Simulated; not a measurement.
Geometry relaxation of CH5AlO2

The run: geometry relaxation of CH5AlO2. Method and program: MP2/6-31G*, RHF.

The geometry comes from this level: PBE0-D4/def2-TZVP.

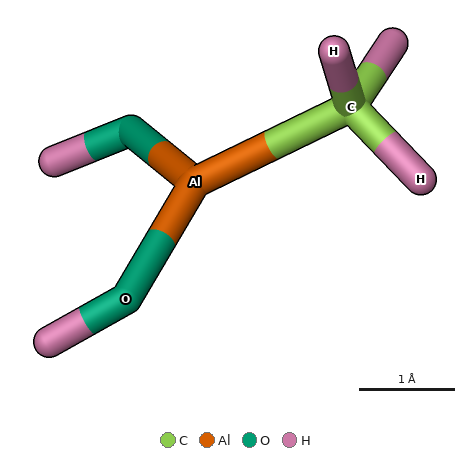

Figure 1. The starting structure (stick view, seen at a tilt). Sticks mark near contacts.

Input
```yaml
crystal:
  periodic: [false, false, false]
  atoms:
    - {symbol: C, position_ang: [-0.025110, 1.109820, -1.034090]}
    - {symbol: Al, position_ang: [-0.001290, -0.302910, 0.285630]}
    - {symbol: O, position_ang: [0.957740, -1.672870, -0.006720]}
    - {symbol: O, position_ang: [-0.933740, -0.131550, 1.694140]}
    - {symbol: H, position_ang: [-0.226970, 0.712350, -2.032300]}
    - {symbol: H, position_ang: [-0.780650, 1.863510, -0.803740]}
    - {symbol: H, position_ang: [0.945840, 1.611200, -1.084700]}
    - {symbol: H, position_ang: [1.048330, -2.422320, 0.577320]}
    - {symbol: H, position_ang: [-0.984140, -0.767250, 2.404460]}
basis:
  gaussian:
    orbitals: "6-31G*"
total_charge: 0
correlation:
  method: mp2
relax:
  f_tol: 0.002
output: {orbitals: {seedname: orbitals}}
```

Hardware: 1 thread of Arm Neoverse V2, 128 GiB of memory available, shared host.

Launch command:
```bash
dft run input.yaml --threads 1 --pin off --max-ram 3480MiB --events-out events.jsonl --progress --plain --runs-dir runs
```

Log
```
The last accepted step is kept in runs//last_step.txt (removed where the run ends without a failure and the disk answers)
Functional definition: HF
  name "HF"
  exchange = exact_x
  correlation = 0
these checks for a lower state are left out or cut short: cluster_reference
774 factors; integrals over basis functions are off by at most 4.0e-4 eV
mean field evaluation 1: about -11764.5022 eV, gradient 5.1e1 eV
mean field evaluation 2: about -11764.5353 eV, gradient 5.1e1 eV
mean field evaluation 4: about -11769.3065 eV, gradient 2.8e0 eV
mean field evaluation 8: about -11769.3417 eV, gradient 2.3e-4 eV
mean field -11769.34165606 eV, -432.5153283137 hartree, gradient 4.0e-6 eV, S^2 0.000000; 0 other end points of the search recorded, 0 dependent functions left out
8 core orbitals not correlated: weight in the atoms' cores, before any rotation towards them, 1.000 or more for the frozen orbitals, at most 0.000 for the correlated occupied ones
reference -11769.34165606 eV, -432.5153283137 hartree; 12, 12 occupied and 54, 54 virtual orbitals, 774 factors
second order -14.91982345 eV of doubles, -0.00000000 eV of singles
the calculation of the forces begins
relax step   1: F+E_penalty+E_count = -11784.26147951 eV  Δ(F+E_penalty+E_count) = +0.000e0 eV  max|allowed force component| = 4.760e-1 eV/Å  Δτ_max = 0.0000 Å  (42 SCF iters, accepted)
these checks for a lower state are left out or cut short: starts, cluster_reference, orbital_swaps, neighbouring_geometries, increment
774 factors; integrals over basis functions are off by at most 4.0e-4 eV
mean field evaluation 16: about -11769.3266 eV, gradient 3.1e-1 eV
mean field -11769.32684447 eV, -432.5147839981 hartree, gradient 7.1e-6 eV, S^2 0.000000; 0 other end points of the search recorded, 0 dependent functions left out
8 core orbitals not correlated: weight in the atoms' cores, before any rotation towards them, 1.000 or more for the frozen orbitals, at most 0.000 for the correlated occupied ones
reference -11769.32684447 eV, -432.5147839981 hartree; 12, 12 occupied and 54, 54 virtual orbitals, 774 factors
second order -14.95338499 eV of doubles, -0.00000000 eV of singles
the calculation of the forces begins
relax step   2: F+E_penalty+E_count = -11784.28022947 eV  Δ(F+E_penalty+E_count) = -1.875e-2 eV  max|allowed force component| = 1.933e-1 eV/Å  Δτ_max = 0.0206 Å  (42 SCF iters, accepted)
these checks for a lower state are left out or cut short: starts, cluster_reference, orbital_swaps, neighbouring_geometries, increment
774 factors; integrals over basis functions are off by at most 4.0e-4 eV
mean field -11769.31120658 eV, -432.5142093161 hartree, gradient 4.2e-6 eV, S^2 0.000000; 0 other end points of the search recorded, 0 dependent functions left out
8 core orbitals not correlated: weight in the atoms' cores, before any rotation towards them, 1.000 or more for the frozen orbitals, at most 0.000 for the correlated occupied ones
reference -11769.31120658 eV, -432.5142093161 hartree; 12, 12 occupied and 54, 54 virtual orbitals, 774 factors
second order -14.97365492 eV of doubles, -0.00000000 eV of singles
the calculation of the forces begins
relax step   3: F+E_penalty+E_count = -11784.28486150 eV  Δ(F+E_penalty+E_count) = -4.632e-3 eV  max|allowed force component| = 4.067e-2 eV/Å  Δτ_max = 0.0144 Å  (33 SCF iters, accepted)
these checks for a lower state are left out or cut short: starts, cluster_reference, orbital_swaps, neighbouring_geometries, increment
774 factors; integrals over basis functions are off by at most 4.0e-4 eV
mean field evaluation 32: about -11769.3060 eV, gradient 7.1e-1 eV
mean field -11769.30765148 eV, -432.5140786686 hartree, gradient 4.3e-6 eV, S^2 0.000000; 0 other end points of the search recorded, 0 dependent functions left out
8 core orbitals not correlated: weight in the atoms' cores, before any rotation towards them, 1.000 or more for the frozen orbitals, at most 0.000 for the correlated occupied ones
reference -11769.30765148 eV, -432.5140786686 hartree; 12, 12 occupied and 54, 54 virtual orbitals, 774 factors
second order -14.97774912 eV of doubles, -0.00000000 eV of singles
the calculation of the forces begins
relax step   4: F+E_penalty+E_count = -11784.28540060 eV  Δ(F+E_penalty+E_count) = -5.391e-4 eV  max|allowed force component| = 1.030e-2 eV/Å  Δτ_max = 0.0138 Å  (33 SCF iters, accepted)
these checks for a lower state are left out or cut short: starts, cluster_reference, orbital_swaps, neighbouring_geometries, increment
774 factors; integrals over basis functions are off by at most 4.0e-4 eV
mean field -11769.30712595 eV, -432.5140593557 hartree, gradient 2.3e-6 eV, S^2 0.000000; 0 other end points of the search recorded, 0 dependent functions left out
8 core orbitals not correlated: weight in the atoms' cores, before any rotation towards them, 1.000 or more for the frozen orbitals, at most 0.000 for the correlated occupied ones
reference -11769.30712595 eV, -432.5140593557 hartree; 12, 12 occupied and 54, 54 virtual orbitals, 774 factors
second order -14.97832216 eV of doubles, -0.00000000 eV of singles
the calculation of the forces begins
relax step   5: F+E_penalty+E_count = -11784.28544811 eV  Δ(F+E_penalty+E_count) = -4.751e-5 eV  max|allowed force component| = 2.529e-3 eV/Å  Δτ_max = 0.0058 Å  (31 SCF iters, accepted)
these checks for a lower state are left out or cut short: starts, cluster_reference, orbital_swaps, neighbouring_geometries, increment
774 factors; integrals over basis functions are off by at most 4.0e-4 eV
mean field -11769.30713865 eV, -432.5140598225 hartree, gradient 1.3e-6 eV, S^2 0.000000; 0 other end points of the search recorded, 0 dependent functions left out
8 core orbitals not correlated: weight in the atoms' cores, before any rotation towards them, 1.000 or more for the frozen orbitals, at most 0.000 for the correlated occupied ones
reference -11769.30713865 eV, -432.5140598225 hartree; 12, 12 occupied and 54, 54 virtual orbitals, 774 factors
second order -14.97831149 eV of doubles, -0.00000000 eV of singles
the calculation of the forces begins
relax step   6: F+E_penalty+E_count = -11784.28545014 eV  Δ(F+E_penalty+E_count) = -2.032e-6 eV  max|allowed force component| = 1.772e-3 eV/Å  Δτ_max = 0.0018 Å  (32 SCF iters, accepted)
these checks for a lower state are left out or cut short: cluster_reference
774 factors; integrals over basis functions are off by at most 4.0e-4 eV
mean field evaluation 64: about -11769.3071 eV, gradient 2.4e-4 eV
```

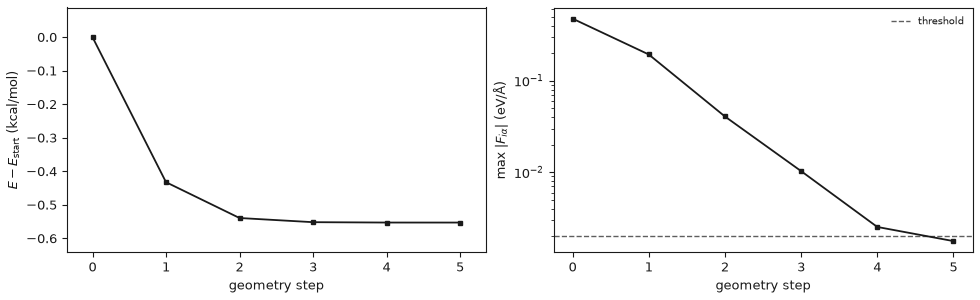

Figure 2. Progress of the relaxation, step by step (the first geometry is step 0 here and step 1 in the log).

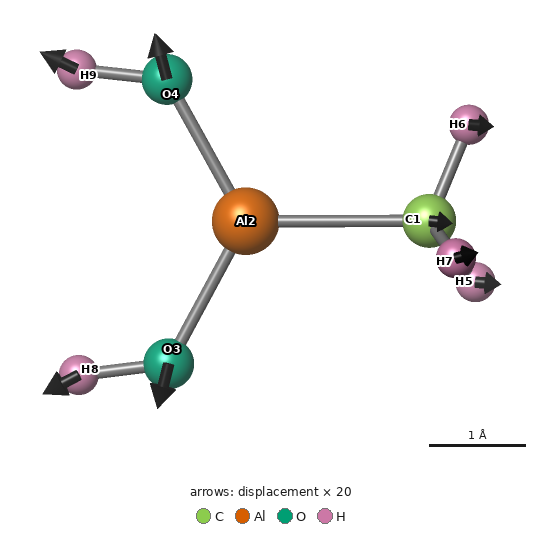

Figure 3. The starting structure with the displacements as black arrows, magnified 20 times (ball-and-stick view, seen on its broad side). The two geometries are laid on each other by the best rigid fit. The atom that moves furthest after the best rigid fit is O4 (0.025 Å). Largest moves by element: O 0.025 Å, H 0.022 Å, C 0.013 Å, Al 0.001 Å. Among the contacts that change: Al2–O3 1.698 → 1.722 Å, C1–Al2 1.933 → 1.946 Å, O3–H8 0.954 → 0.966 Å. After 5 geometry steps the energy has fallen by 0.55 kcal/mol. Largest force component: 0.48 eV/Å at the start, 0.0018 eV/Å at the end. (Atoms are counted from 1 in the order of the input.)

```
mean field -11769.30713865 eV, -432.5140598225 hartree, gradient 1.3e-6 eV, S^2 0.000000; 1 other end points of the search recorded, 0 dependent functions left out
8 core orbitals not correlated: weight in the atoms' cores, before any rotation towards them, 1.000 or more for the frozen orbitals, at most 0.000 for the correlated occupied ones
reference -11769.30713865 eV, -432.5140598225 hartree; 12, 12 occupied and 54, 54 virtual orbitals, 774 factors
second order -14.97831149 eV of doubles, -0.00000000 eV of singles
the calculation of the forces begins
Total energy: -11784.28545014 eV, -433.0645026172 hartree
Atom 0 at    -0.024152     1.118407    -1.043233 Å, force    -0.000452    -0.000402     0.000572 eV/Å
Atom 1 at    -0.002162    -0.303133     0.285631 Å, force    -0.001470    -0.000625     0.000213 eV/Å
Atom 2 at     0.971674    -1.690534    -0.016725 Å, force     0.000109     0.000135     0.000096 eV/Å
Atom 3 at    -0.948554    -0.123034     1.712848 Å, force     0.000223    -0.000229     0.000521 eV/Å
Atom 4 at    -0.226294     0.721795    -2.042283 Å, force     0.001772     0.000233    -0.000189 eV/Å
Atom 5 at    -0.782396     1.871197    -0.814559 Å, force     0.000095    -0.000118     0.001010 eV/Å
Atom 6 at     0.945760     1.622928    -1.090091 Å, force    -0.000290     0.000312    -0.001727 eV/Å
Atom 7 at     1.054472    -2.441963     0.584481 Å, force    -0.000007     0.000347    -0.000292 eV/Å
Atom 8 at    -0.988338    -0.775684     2.423930 Å, force     0.000020     0.000347    -0.000202 eV/Å
Dipole moment:     0.012957    -0.313326     0.292333 e Å
Checks for a lower state left out: cluster_reference
```

Trajectory as extended XYZ (Å, eV, eV/Å), 6 frames, from step=1 to step=6
```
9
Properties=species:S:1:pos:R:3:forces:R:3 step=1 energy=-11784.26148
C    -0.0251    1.1098   -1.0341    0.0306   0.1044  -0.1199
Al   -0.0013   -0.3029    0.2856   -0.0170   0.3115  -0.2824
O     0.9577   -1.6729   -0.0067    0.3180  -0.0747  -0.4696
O    -0.9337   -0.1316    1.6941   -0.3293   0.4520   0.1144
H    -0.2270    0.7124   -2.0323   -0.0197   0.0084  -0.0228
H    -0.7806    1.8635   -0.8037   -0.0177   0.0264  -0.0128
H     0.9458    1.6112   -1.0847    0.0086   0.0229  -0.0005
H     1.0483   -2.4223    0.5773    0.0752  -0.4760   0.3416
H    -0.9841   -0.7672    2.4045   -0.0486  -0.3749   0.4518
9
Properties=species:S:1:pos:R:3:forces:R:3 step=2 energy=-11784.28023
C    -0.0245    1.1143   -1.0390    0.0122   0.0520  -0.0601
Al   -0.0025   -0.3045    0.2864   -0.0049   0.1610  -0.1429
O     0.9646   -1.6814   -0.0107    0.1923  -0.1745  -0.1589
O    -0.9411   -0.1286    1.7034   -0.1933   0.1409   0.1871
H    -0.2278    0.7195   -2.0385   -0.0063  -0.0051  -0.0029
H    -0.7802    1.8693   -0.8106   -0.0103   0.0057   0.0044
H     0.9458    1.6177   -1.0894    0.0038   0.0003   0.0067
H     1.0596   -2.4392    0.5759    0.0088  -0.0945   0.0784
H    -0.9940   -0.7670    2.4225   -0.0022  -0.0857   0.0883
9
Properties=species:S:1:pos:R:3:forces:R:3 step=3 energy=-11784.28486
C    -0.0241    1.1169   -1.0418    0.0005   0.0077  -0.0055
Al   -0.0017   -0.3043    0.2875   -0.0029  -0.0136   0.0079
O     0.9722   -1.6890   -0.0165    0.0296  -0.0089  -0.0398
O    -0.9487   -0.1235    1.7118   -0.0302   0.0407   0.0134
H    -0.2282    0.7208   -2.0409    0.0021  -0.0019   0.0057
H    -0.7810    1.8710   -0.8126    0.0022  -0.0040   0.0024
H     0.9463    1.6205   -1.0908   -0.0030  -0.0028   0.0006
H     1.0680   -2.4495    0.5703   -0.0156   0.0049   0.0224
H    -1.0028   -0.7629    2.4330    0.0174  -0.0221  -0.0071
9
Properties=species:S:1:pos:R:3:forces:R:3 step=4 energy=-11784.28540
C    -0.0241    1.1171   -1.0420   -0.0013   0.0078  -0.0057
Al   -0.0019   -0.3043    0.2869   -0.0023   0.0103  -0.0102
O     0.9730   -1.6896   -0.0181    0.0049  -0.0060  -0.0019
O    -0.9497   -0.1216    1.7122   -0.0043   0.0015   0.0065
H    -0.2277    0.7209   -2.0410    0.0023  -0.0010   0.0022
H    -0.7814    1.8707   -0.8128    0.0010  -0.0022   0.0019
H     0.9461    1.6211   -1.0903   -0.0010  -0.0018  -0.0004
H     1.0593   -2.4436    0.5791   -0.0016  -0.0028   0.0058
H    -0.9937   -0.7707    2.4261    0.0025  -0.0057   0.0017
9
Properties=species:S:1:pos:R:3:forces:R:3 step=5 energy=-11784.28545
C    -0.0241    1.1181   -1.0429    0.0013   0.0009  -0.0017
Al   -0.0023   -0.3035    0.2860    0.0002   0.0024  -0.0025
O     0.9720   -1.6903   -0.0171   -0.0003  -0.0003   0.0007
O    -0.9490   -0.1227    1.7128    0.0003  -0.0004   0.0002
H    -0.2266    0.7216   -2.0420   -0.0002   0.0000   0.0012
H    -0.7820    1.8711   -0.8138   -0.0001  -0.0002  -0.0001
H     0.9459    1.6224   -1.0906   -0.0013  -0.0009   0.0009
H     1.0557   -2.4422    0.5833   -0.0003  -0.0005   0.0009
H    -0.9897   -0.7746    2.4245    0.0004  -0.0010   0.0003
9
Properties=species:S:1:pos:R:3:forces:R:3 step=6 energy=-11784.28545
C    -0.0242    1.1184   -1.0432   -0.0005  -0.0004   0.0006
Al   -0.0022   -0.3031    0.2856   -0.0015  -0.0006   0.0002
O     0.9717   -1.6905   -0.0167    0.0001   0.0001   0.0001
O    -0.9486   -0.1230    1.7128    0.0002  -0.0002   0.0005
H    -0.2263    0.7218   -2.0423    0.0018   0.0002  -0.0002
H    -0.7824    1.8712   -0.8146    0.0001  -0.0001   0.0010
H     0.9458    1.6229   -1.0901   -0.0003   0.0003  -0.0017
H     1.0545   -2.4420    0.5845    0.0000   0.0003  -0.0003
H    -0.9883   -0.7757    2.4239    0.0000   0.0003  -0.0002
```

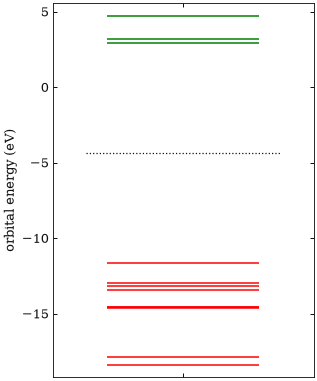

Figure 4. Orbital energies near the frontier (SCF reference); the dotted line parts filled from empty levels, and levels within 0.02 eV of each other stand side by side. Highest filled −11.67 eV, lowest empty 2.92 eV, 14.59 eV apart.

Key numbers

- outcome: converged
- total energy: −433.064503 hartree
- SCF energy: −432.514060 hartree
- MP2 energy: −433.064503 hartree
- correlation energy: −0.550443 hartree
- basis functions: 74
- largest force: 0.002 eV/Å
- SCF solution under orbital rotations: stable
- HOMO of the SCF reference: −11.67 eV
- LUMO of the SCF reference: 2.92 eV
- wall time: 14 s
- peak memory: 0.15 GiB
